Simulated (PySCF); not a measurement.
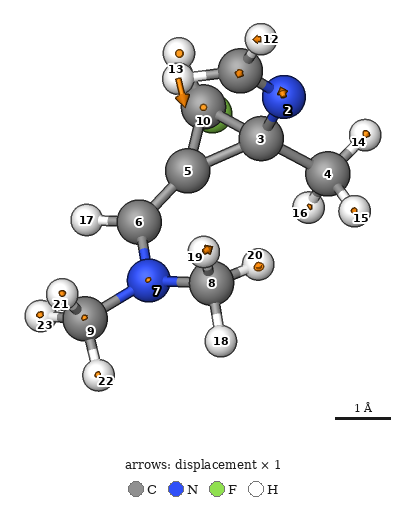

This is a relaxation of C8H13FN2. The starting structure is drawn; orange arrows show the displacements, at their true length. The two geometries are superimposed by the best rigid fit.

A ball-and-stick model, seen from a free direction.

The start comes from GFN2-xTB. Its atoms were then displaced at random by about 0.01 Å.

Method: PBE0-D3(BJ)/def2-SVP geometry optimisation, gas phase (PySCF 2.14.0, density-fitted response routines). 

What happened in the run?

Answer. An H atom moves most after the best rigid fit: 0.60 Å. Largest moves by element: H 0.60 Å, N 0.23 Å, C 0.17 Å, F 0.13 Å. Among the contacts that change: C–H 1.038 → 1.101 Å, C–N 1.226 → 1.264 Å, C–H 1.143 → 1.108 Å, C–H 1.074 → 1.102 Å. Bond angles that change, for instance: H–C–H 114.5° → 117.6°, N–C–H 126.1° → 123.2°, C–C–H 120.0° → 117.2°. Among other motions, torsion angles change about C–N by about 25°. Over 12 geometry steps the energy falls by 8.10 kcal/mol.

Time and hardware: the PBE0-D3(BJ)/def2-SVP geometry optimisation behind this (24 atoms in its input) took 1.9 min (wall time) on 2 threads of AMD EPYC 9R45, with a peak memory of 1.4 GiB. The host was shared with other jobs.
